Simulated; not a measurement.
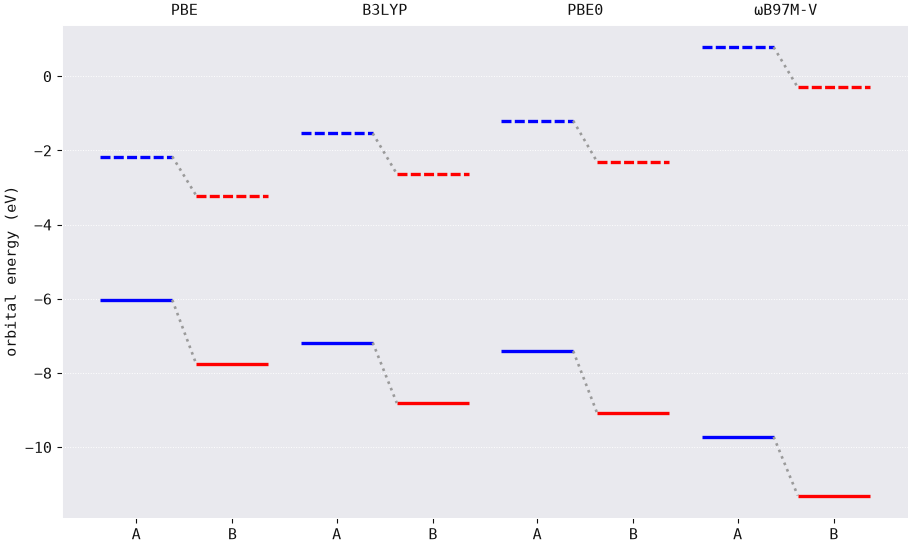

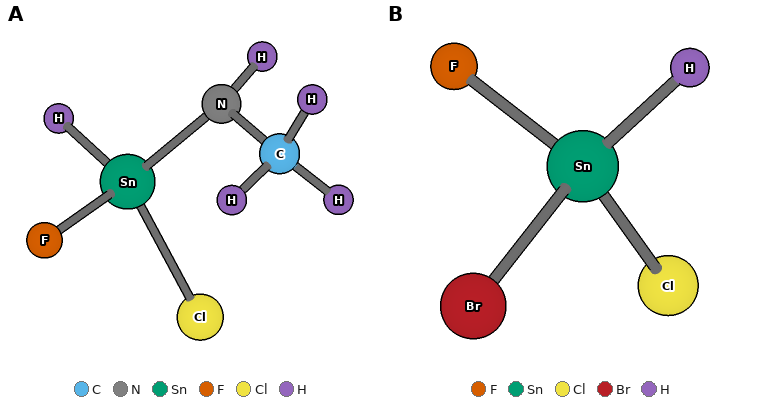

One change: A, CH₅ClFNSn (SMILES C[NH][Sn@H]([F])[Cl]), becomes B, SnHBrClF (SMILES [F][Sn@H]([Cl])[Br]). CH₄N (bound through N) on Sn is replaced by Br. HOMO (solid) and LUMO (dashed) computed in def2-TZVPP at PBE0-D4/def2-TZVP geometries, both minima by their frequencies, gas phase. Empty levels above zero depend strongly on the basis.

What does the change do to HOMO and LUMO?

Answer. PBE: the HOMO falls by 1.74 eV, the LUMO falls by 1.06 eV, and the separation goes from 3.87 to 4.55 eV. B3LYP: the HOMO falls by 1.63 eV, the LUMO falls by 1.09 eV, and the separation goes from 5.64 to 6.18 eV. PBE0: the HOMO falls by 1.68 eV, the LUMO falls by 1.12 eV, and the separation goes from 6.21 to 6.78 eV. ωB97M-V: the HOMO falls by 1.58 eV, the LUMO falls by 1.09 eV, and the separation goes from 10.51 to 11.01 eV.

Do the functionals agree on the effect?

Answer. They agree on the direction for both levels; the HOMO shift lies between −1.74 and −1.58 eV and the LUMO shift between −1.12 and −1.06 eV, while the separations themselves differ by up to 6.6 eV between functionals.

Note: core potentials past krypton; spin-orbit coupling is left out, and with Sn it can shift these values; one conformer of each flexible molecule.
